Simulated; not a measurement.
# Simulated STM of Nb(110)-(rectangular two-atom cell)-N, shortbridge site, part 2 of 3

Aim: Tersoff-Hamann images and vacuum spectra of Nb(110)-(rectangular two-atom cell)-N, shortbridge site.

Plane-wave DFT, LDA, built-in PAW (the session's first sound run).

So far, work function, upper face (eV): step 2 (relaxing the slab) 5.82.

## Step 3: Images and spectra

This step: plane-wave DFT, LDA, built-in PAW; Tersoff-Hamann images.

In the Tersoff-Hamann model the current follows the density of the states between the Fermi level and the bias, at the tip's place. That density is a faint tail, so the mesh is dense, empty bands are added and converged tightly, and narrow windows give the spectrum.

Input file input.yaml:

```yaml
crystal:
  lattice:
    - [4.6669047558, 0.0, 0.0]
    - [0.0, 3.3, 0.0]
    - [0.0, 0.0, 25.924291904]
  atoms:
    - { symbol: Nb, position: [0.0, 0.0, 0.3278778079] }
    - { symbol: Nb, position: [0.5, 0.5, 0.3278778079] }
    - { symbol: Nb, position: [0.0, 0.5, 0.4178880726] }
    - { symbol: Nb, position: [0.5, 0.0, 0.4178880726] }
    - { symbol: Nb, position: [-0.000609883, 0.0071439023, 0.5044178678] }
    - { symbol: Nb, position: [0.500609883, 0.4928560977, 0.5044178678] }
    - { symbol: Nb, position: [-0.0023375955, 0.5044151635, 0.5920759313] }
    - { symbol: Nb, position: [0.5023375955, -0.0044151635, 0.5920759313] }
    - { symbol: "N", position: [0.25, 0.25, 0.6387067011] }
kpoints:
  mp_grid: { grid: [14, 18, 1] }
hamiltonian:
  xc: lda
scf:
  occupations: { method: fermi_dirac, width: 0.05 }
  convergence: { dr2_threshold: 1.0e-09 }
  n_extra_bands: 20
efield:
  axis: 3
  dipole_correction: true
  ramp_position: 0.97
  ramp_width: 0.06
output:
  band_densities:
    - { e_range: [-0.3, 0] }
    - { e_range: [-1.0, 0] }
    - { e_range: [-2.0, 0] }
    - { e_range: [0, 0.3] }
    - { e_range: [0, 1.0] }
    - { e_range: [0, 2.0] }
    - { e_range: [-2.0, -1.8] }
    - { e_range: [-1.8, -1.6] }
    - { e_range: [-1.6, -1.4] }
    - { e_range: [-1.4, -1.2] }
    - { e_range: [-1.2, -1.0] }
    - { e_range: [-1.0, -0.8] }
    - { e_range: [-0.8, -0.6] }
    - { e_range: [-0.6, -0.4] }
    - { e_range: [-0.4, -0.2] }
    - { e_range: [-0.2, 0.0] }
    - { e_range: [0.0, 0.2] }
    - { e_range: [0.2, 0.4] }
    - { e_range: [0.4, 0.6] }
    - { e_range: [0.6, 0.8] }
    - { e_range: [0.8, 1.0] }
    - { e_range: [1.0, 1.2] }
    - { e_range: [1.2, 1.4] }
    - { e_range: [1.4, 1.6] }
    - { e_range: [1.6, 1.8] }
    - { e_range: [1.8, 2.0] }
  band_residual_tolerance: 0.0001
  dos: { projected: true, e_range: [-5, 4] }
  write_potential: true
  write_density: true
  volumetric_format: npy
```

Started as:

```sh
> dft run input.yaml --threads 4 --pin off --max-ram 6144MiB --backend cpu --events-out ev --progress --plain --runs-dir out
```

Numbers of over 12 decimals in the logs are rounded to 6 here.

Log:

```text
[...]
Crystal: 9 atoms, lattice volume = 399.254 Å³
Basis set: ecut = 420 eV, 7859 PW (Γ)
Bands: 75, of which v1, the nominal top of the filled ones, is band 55 counted from 1 (54 counted from 0)
Symmetry: 2 space group operations
[...]
k-points: 128 of 252
[...]
SCF iter   1: F=—  HF=-35911.028138 eV  |F-HF|=—  |Δ(HF+E_count)|=         —  Δρ=1.15e-2  dr2=5.99e0  ethr=1.77e-3  p=-0.088 e·Å  D=-4.00e-2 V/Å  ΔV_dip=1.04 eV  dr2_dipole=3.52e-2  V_vac-E_F(+/−)=6.21/5.17 eV  ⟨swp⟩=8.0  Hψ=45120  notcnv=0  defer=569
[...]
SCF iter  10: F=-35910.812398 eV  HF=-35910.812398 eV  |F-HF|=6.40e-10  |Δ(HF+E_count)|=   5.79e-9  Δρ=2.22e-7  dr2=3.13e-10  ethr=1.00e-12  p=-0.085 e·Å  D=-3.86e-2 V/Å  ΔV_dip=1.00 eV  dr2_dipole=1.33e-10  V_vac-E_F(+/−)=5.82/4.82 eV  ⟨swp⟩=17.4  Hψ=42190  notcnv=0
SCF 1 converged in 10 iterations: F = -35910.812398 eV  dr2 = 3.13e-10
[...]
NSCF: frozen V_eff on 2 k-points
efield: sawtooth ramp at fractional position 0.9700 (kept from the solve that this one continues, or follows in the run), width 0.0600; the density the first Hamiltonian is built on has a dipole p = -0.085 e·Å; the dipole correction subtracts the counter field D = -3.86e-2 V/Å, which shifts the + side's vacuum level by +1.00 eV against the − side's; the planar-averaged density in the ramp window peaks in size at 8.9e-7 e/Å³
[...]
SCF converged after 10 iterations
Free energy (F): -35910.812398 eV
[...]
Internal energy: -35910.729443 eV  (E = F + TS)
E sigma→0 (E₀):  -35910.770920 eV
Entropy (-TS):   -0.082955 eV (-9.217 meV/atom)
Fermi energy:    3.258571 eV
Dipole field:    D = -0.038568 V/Å  (p = -0.085098 e·Å, saw-weighted, corrected)
Work function:   Φ+ = 5.8193 eV   Φ− = 4.8195 eV
[...]
--- Band table (eV; the first three rows and the last of 128) ---
  k-point 0: bands = [... 51 lower, 3.1497, 3.2622, 3.4598, 3.5483, 3.8056, 4.2139, 4.7037, 4.9911, ... 16 higher]
  k-point 1: bands = [... 51 lower, 3.1488, 3.2945, 3.3832, 3.5334, 3.9105, 4.1478, 4.6087, 4.7743, ... 16 higher]
  k-point 2: bands = [... 51 lower, 3.0926, 3.1492, 3.2324, 3.5684, 3.9426, 4.0381, 4.4580, 4.5903, ... 16 higher]
  k-point 127: bands = [... 51 lower, 3.1475, 3.6307, 3.6833, 3.9554, 4.4027, 5.0506, 5.0893, 5.8050, ... 16 higher]
--- Band densities, each state counted as filled ---
  window                                       electrons  max residual (eV)  cut levels
  e_range: [-0.3, 0]                            3.373016             6.5e-6           0
  e_range: [-1, 0]                             11.761905             6.5e-6           0
  e_range: [-2, 0]                             22.785714             6.5e-6           0
  e_range: [0, 0.3]                             2.777778             4.6e-5           0
  e_range: [0, 1]                               7.460317             4.6e-5           0
  e_range: [0, 2]                              14.674603             4.6e-5           0
  e_range: [-2, -1.8]                           1.595238             3.4e-6           0
  e_range: [-1.8, -1.6]                         1.722222             3.5e-6           0
  e_range: [-1.6, -1.4]                         2.928571             3.5e-6           0
  e_range: [-1.4, -1.2]                         2.412698             3.5e-6           0
  e_range: [-1.2, -1]                           2.365079             3.5e-6           0
  e_range: [-1, -0.8]                           1.984127             3.5e-6           0
  e_range: [-0.8, -0.6]                         2.468254             3.5e-6           0
  e_range: [-0.6, -0.4]                         2.531746             3.5e-6           0
  e_range: [-0.4, -0.2]                         2.507937             3.4e-6           0
  e_range: [-0.2, 0]                            2.269841             6.5e-6           0
  e_range: [0, 0.2]                             1.865079             3.8e-5           0
  e_range: [0.2, 0.4]                           1.690476             4.6e-5           0
  e_range: [0.4, 0.6]                           1.373016             3.9e-5           0
  e_range: [0.6, 0.8]                           1.317460             3.5e-5           0
  e_range: [0.8, 1]                             1.214286             3.5e-5           0
  e_range: [1, 1.2]                             1.134921             3.5e-5           0
  e_range: [1.2, 1.4]                           1.182540             3.5e-5           0
  e_range: [1.4, 1.6]                           1.626984             3.5e-5           0
  e_range: [1.6, 1.8]                           1.587302             4.0e-5           0
  e_range: [1.8, 2]                             1.682540             4.5e-5           0
```

Wall time 2 min (4 threads of Arm Neoverse V2, shared host); peak memory 3.7 GiB.

In the SCF lines HF is the Harris–Foulkes energy and dr2 the Hartree energy of the density residual, in eV; the loop may stop once dr2 is under the threshold and the program's other checks hold. Hψ counts applications of the Hamiltonian.

This step gave:

```yaml
energy_at_zero_smearing: -35910.7709 eV
work_function_upper_face: 5.819 eV
work_function_lower_face: 4.819 eV
dipole_along_the_normal: -0.08510 e·Å
decay_constant_at_minus_0p3_v: 1.398 Å⁻¹
decay_constant_at_minus_1_v: 1.422 Å⁻¹
decay_constant_at_minus_2_v: 1.443 Å⁻¹
decay_constant_at_plus_0p3_v: 1.359 Å⁻¹
decay_constant_at_plus_1_v: 1.252 Å⁻¹
decay_constant_at_plus_2_v: 1.246 Å⁻¹
step_between_the_vacuum_levels: 0.9999 eV
```

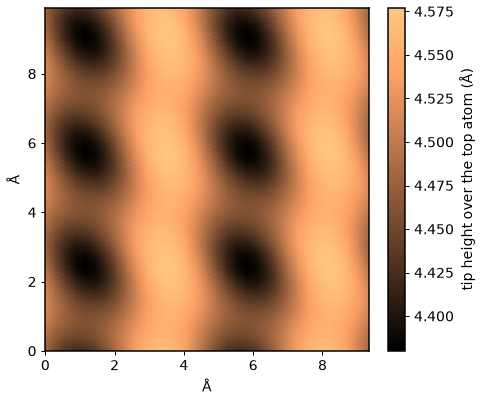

Tip height over the top atom over a1 and a2. Constant current at the density 1.251e-07 e/Å^3, sample bias +0.3 V. The cell is repeated, with its origin at the lower left corner.

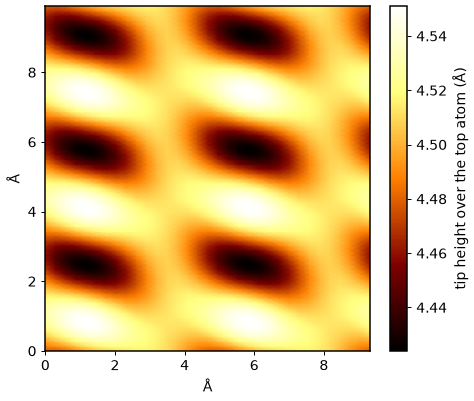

Tip height over the top atom over a1 and a2. Constant current at the density 7.033e-08 e/Å^3, sample bias -0.3 V. The cell is repeated, with its origin at the lower left corner.

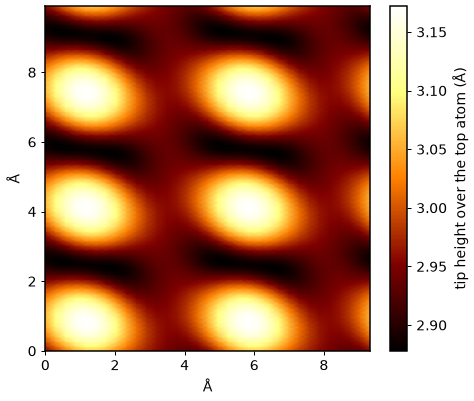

Tip height over the top atom over a1 and a2. Constant current at the density 1.203e-05 e/Å^3, sample bias -1 V. The cell is repeated, with its origin at the lower left corner.

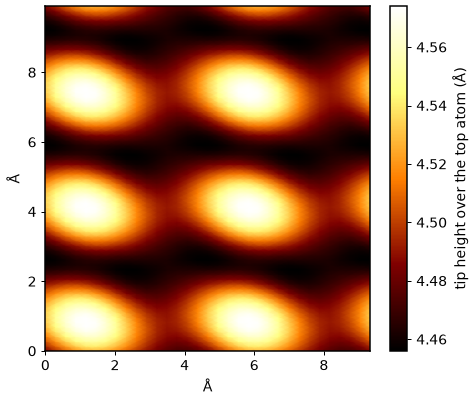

Tip height over the top atom over a1 and a2. Constant current at the density 2.426e-07 e/Å^3, sample bias -2 V. The cell is repeated, with its origin at the lower left corner.

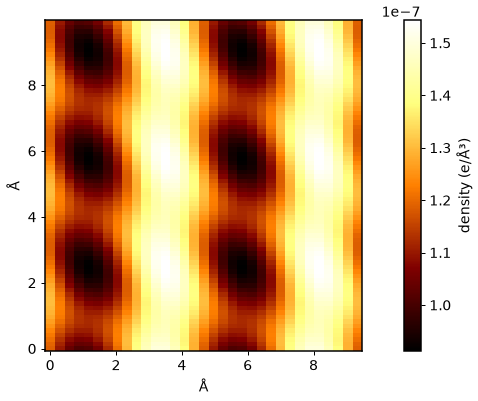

Density over a1 and a2. Constant height 4.5 Å over the top atom, sample bias +0.3 V. The cell is repeated, with its origin at the lower left corner.

The local density of states 4 A over the top atom by energy, zero at the Fermi level; values in e/(Å³ eV):

```tsv
energy (eV)	mean over the cell	over N (atom 9)	over Nb (atom 7)
-1.90	2.2e-7	3.7e-7	2.4e-7
-1.70	2.4e-7	3.6e-7	2.5e-7
-1.50	2.2e-7	2.7e-7	2.3e-7
-1.30	2.6e-7	3.8e-7	2.7e-7
-1.10	7.3e-7	9.2e-7	7.4e-7
-0.90	4.3e-7	6.1e-7	4.3e-7
-0.70	6.5e-7	9.0e-7	6.6e-7
-0.50	5.7e-7	8.0e-7	5.8e-7
-0.30	7.6e-7	1.1e-6	8.0e-7
-0.10	1.0e-6	1.3e-6	1.1e-6
0.10	1.3e-6	1.5e-6	1.4e-6
0.30	2.0e-6	1.6e-6	2.1e-6
0.50	2.3e-6	2.2e-6	2.4e-6
0.70	3.8e-6	3.7e-6	3.8e-6
0.90	4.5e-6	4.5e-6	4.5e-6
1.10	2.3e-6	2.0e-6	2.3e-6
1.30	1.6e-6	1.8e-6	1.6e-6
1.50	3.0e-6	2.5e-6	3.0e-6
1.70	2.3e-6	2.3e-6	2.3e-6
1.90	3.3e-6	2.7e-6	3.3e-6
```

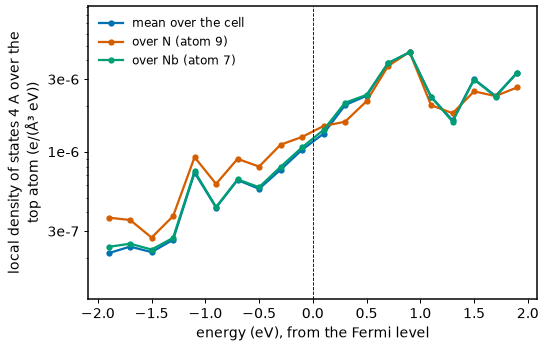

Local density of states 4 A over the top atom, plotted against energy.

States from 0 to 0.3 eV. Planar mean of the window's density against height over the top atom:

```tsv
height over the top atom (Å)	planar mean of the window's density (e/Å³)
1.50	4.4e-4
1.75	2.2e-4
2.00	1.1e-4
2.25	5.7e-5
2.50	2.9e-5
2.75	1.5e-5
3.00	7.4e-6
3.25	3.8e-6
3.50	1.9e-6
3.75	9.6e-7
4.00	4.9e-7
4.25	2.5e-7
4.50	1.3e-7
4.75	6.4e-8
5.00	3.2e-8
5.25	1.7e-8
5.50	8.5e-9
5.75	4.3e-9
6.00	2.2e-9
6.25	1.1e-9
6.50	5.8e-10
6.75	3.0e-10
7.00	1.5e-10
7.25	8.1e-11
```

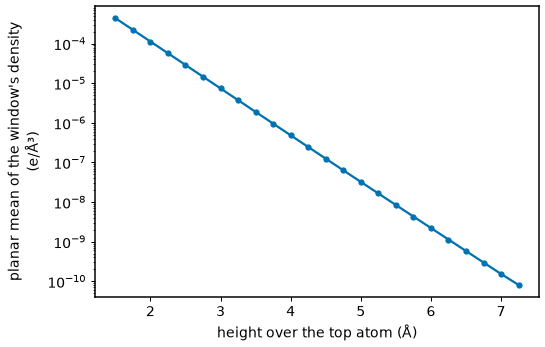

Planar mean of the window's density against height over the top atom.

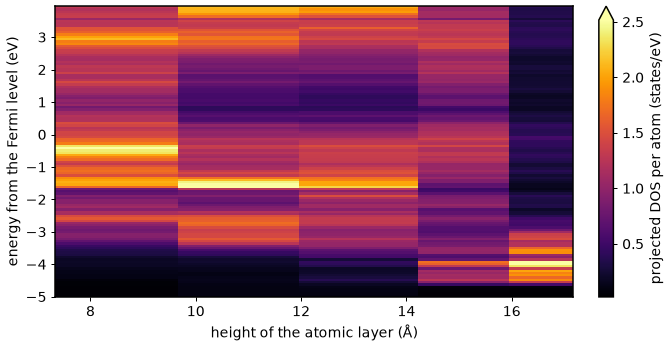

Projected DOS per atom over height of the atomic layer and energy from the Fermi level. Layers: Nb2 Nb2 Nb2 Nb2 N from below.

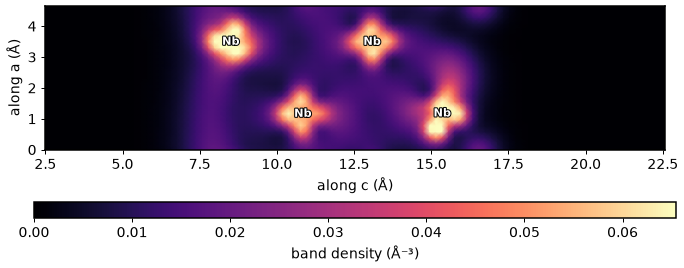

Band density in the ca plane at fractional y = 0.000, with atoms of Nb within 0.2 Å of it. The map starts off the cell's origin, so that atoms lie inside it. The far vacuum is left out of the map.

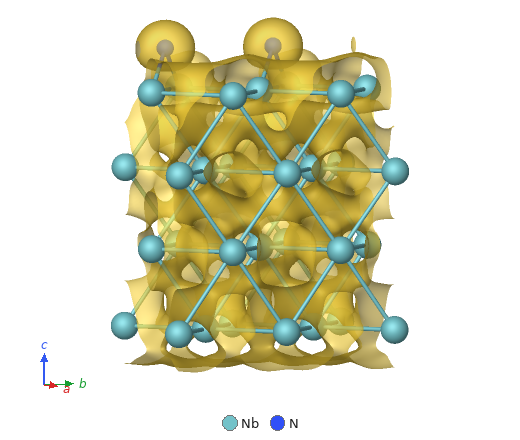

Surface of band density = 0.017 Å⁻³, which holds about 70 % of the integral of its size. 1×2×1 cells are drawn.

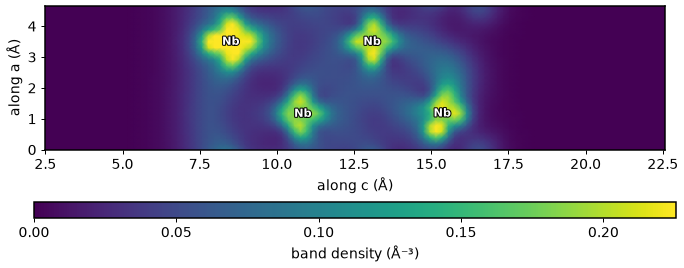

Band density in the ca plane at fractional y = 0.000, with atoms of Nb within 0.2 Å of it. The map starts off the cell's origin, so that atoms lie inside it. The far vacuum is left out of the map.

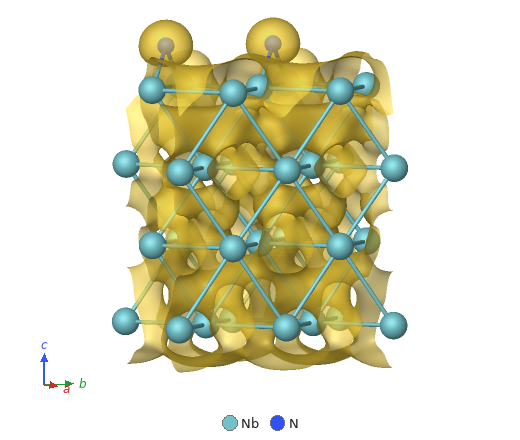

Surface of band density = 0.06 Å⁻³, which holds about 70 % of the integral of its size. 1×2×1 cells are drawn.

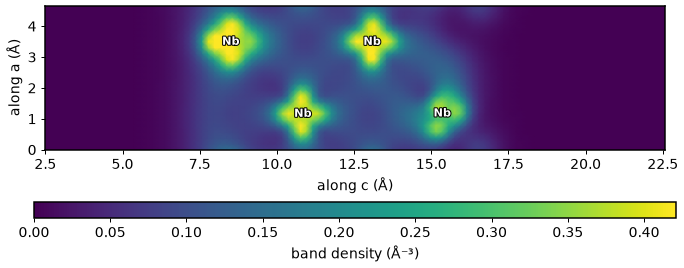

Band density in the ca plane at fractional y = 0.000, with atoms of Nb within 0.2 Å of it. The map starts off the cell's origin, so that atoms lie inside it. The far vacuum is left out of the map.

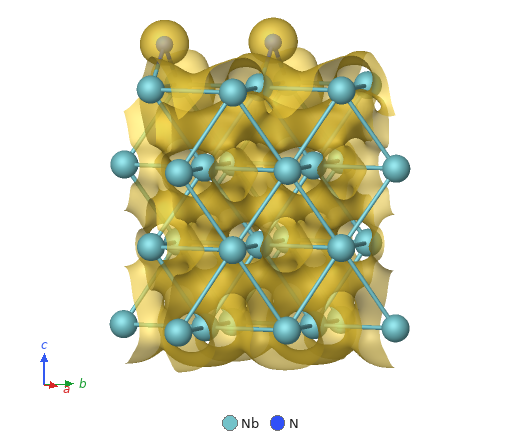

Surface of band density = 0.12 Å⁻³, which holds about 70 % of the integral of its size. 1×2×1 cells are drawn.

By hand: a state at energy E under a flat barrier decays with κ = 0.512 √(barrier in eV) Å⁻¹. For the window at +0.3 V the mean barrier is 5.82 − (+0.15) = 5.67 eV, so κ = 1.22 Å⁻¹ for states at the zone centre; the fit gives 1.36 Å⁻¹. It is larger, as for states with momentum along the surface, which decay faster.

Over the biases and setpoints the corrugation runs from 0.10 to 0.34 Å.

## Step 4: Another functional: hamiltonian.xc = "r2scan"

This step: plane-wave DFT, r2SCAN, built-in PAW; Tersoff-Hamann images, but for the change named below.

The geometry is kept and the functional is r2SCAN; other changes against the main runs: but for the change named below files and cutoff 420 → 500.

input.yaml, the sections that differ from step 3:

```yaml
hamiltonian:
  xc: r2scan
output:
  band_densities: [{ e_range: [-1.0, 0] }, { e_range: [0, 1.0] }]
  write_potential: true
  write_density: true
  volumetric_format: npy
# crystal, kpoints, scf, efield: as in step 3
```

Log:

```text
[...]
Crystal: 9 atoms, lattice volume = 399.254 Å³
Basis set: ecut = 500 eV, 10099 PW (Γ), exchange–correlation on 144×100×768 points (64 copies of the dense FFT grid, shifted against one another)
Bands: 75, of which v1, the nominal top of the filled ones, is band 55 counted from 1 (54 counted from 0)
Symmetry: 2 space group operations
[...]
k-points: 128 of 252
[...]
SCF iter   1: F=—  HF=-36890.737938 eV  |F-HF|=—  |Δ(HF+E_count)|=         —  Δρ=1.14e-2  dr2=5.91e0  dr2_τ=2.36e-1  ethr=1.77e-3  p=-0.088 e·Å  D=-4.00e-2 V/Å  ΔV_dip=1.04 eV  dr2_dipole=2.19e-3  V_vac-E_F(+/−)=5.93/4.89 eV  ⟨swp⟩=7.9  Hψ=45358  notcnv=0  defer=598
[...]
SCF iter  11: F=-36890.555747 eV  HF=-36890.555747 eV  |F-HF|=8.44e-10  |Δ(HF+E_count)|=   2.04e-9  Δρ=1.41e-7  dr2=2.85e-10  dr2_τ=8.79e-12  ethr=1.00e-12  p=-0.077 e·Å  D=-3.49e-2 V/Å  ΔV_dip=0.90 eV  dr2_dipole=2.39e-11  V_vac-E_F(+/−)=5.57/4.67 eV  ⟨swp⟩=13.9  Hψ=35539  notcnv=0
SCF 1 converged in 11 iterations: F = -36890.555747 eV  dr2 = 2.85e-10
[...]
SCF converged after 11 iterations
Free energy (F): -36890.555747 eV
[...]
Internal energy: -36890.478636 eV  (E = F + TS)
E sigma→0 (E₀):  -36890.517191 eV
Entropy (-TS):   -0.077112 eV (-8.568 meV/atom)
Fermi energy:    3.482982 eV
Dipole field:    D = -0.034867 V/Å  (p = -0.076931 e·Å, saw-weighted, corrected)
Work function:   Φ+ = 5.5715 eV   Φ− = 4.6676 eV
[...]
--- Band table (eV; the first three rows and the last of 128) ---
  k-point 0: bands = [... 51 lower, 3.3661, 3.5468, 3.7285, 3.8269, 4.1174, 4.4998, 4.9404, 5.3901, ... 16 higher]
  k-point 1: bands = [... 51 lower, 3.3807, 3.5624, 3.6278, 3.8374, 4.2239, 4.4220, 4.8505, 5.1472, ... 16 higher]
  k-point 2: bands = [... 51 lower, 3.3015, 3.3978, 3.5042, 3.8691, 4.2294, 4.2971, 4.7205, 4.9377, ... 16 higher]
  k-point 127: bands = [... 51 lower, 3.3239, 3.8190, 3.8715, 4.1642, 4.6339, 5.2614, 5.2943, 6.2324, ... 16 higher]
--- Band densities, each state counted as filled ---
  window                                       electrons  max residual (eV)  cut levels
  e_range: [-1, 0]                             11.111111             5.5e-6           0
  e_range: [0, 1]                               6.992063             4.5e-4           0
```

Elapsed: 3.6 min, on 4 threads; peak memory 5.2 GiB; 14 min of CPU time.

Numbers from this step:

```yaml
energy_at_zero_smearing: -36890.5172 eV
work_function_upper_face: 5.571 eV
work_function_lower_face: 4.668 eV
dipole_along_the_normal: -0.07693 e·Å
decay_constant_at_minus_1_v: 1.407 Å⁻¹
decay_constant_at_plus_1_v: 1.232 Å⁻¹
step_between_the_vacuum_levels: 0.9039 eV
```

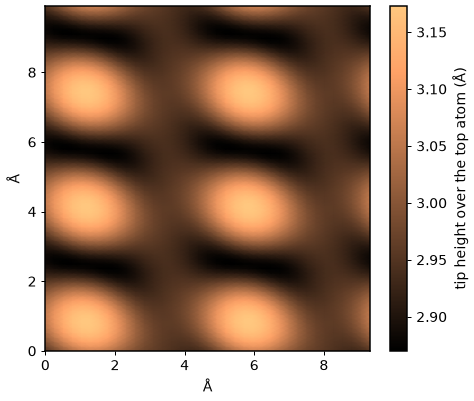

Tip height over the top atom over a1 and a2. Constant current at the density 1.027e-05 e/Å^3, sample bias -1 V. The cell is repeated, with its origin at the lower left corner.

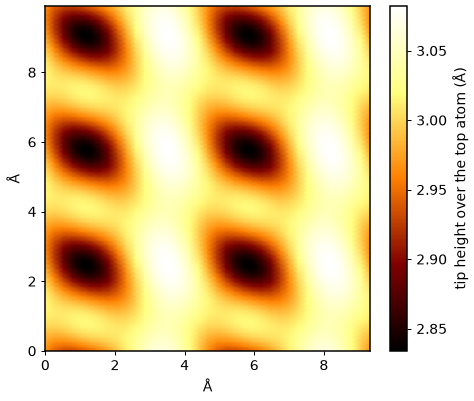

Tip height over the top atom over a1 and a2. Constant current at the density 2.876e-05 e/Å^3, sample bias +1 V. The cell is repeated, with its origin at the lower left corner.

The work function comes to 5.57 eV, -0.25 eV from the first level.

[end of part 2 of 3]

[Logs are printed without paths, hosts, clocks, repeated set-up lines and the standing remarks that a program may print on its own settings, such as how far it seeks lower states.]

[Hosts, paths, dates, database ids (printed as entryN), source tags and the programs' standing remarks are cut or masked in the printed files.]
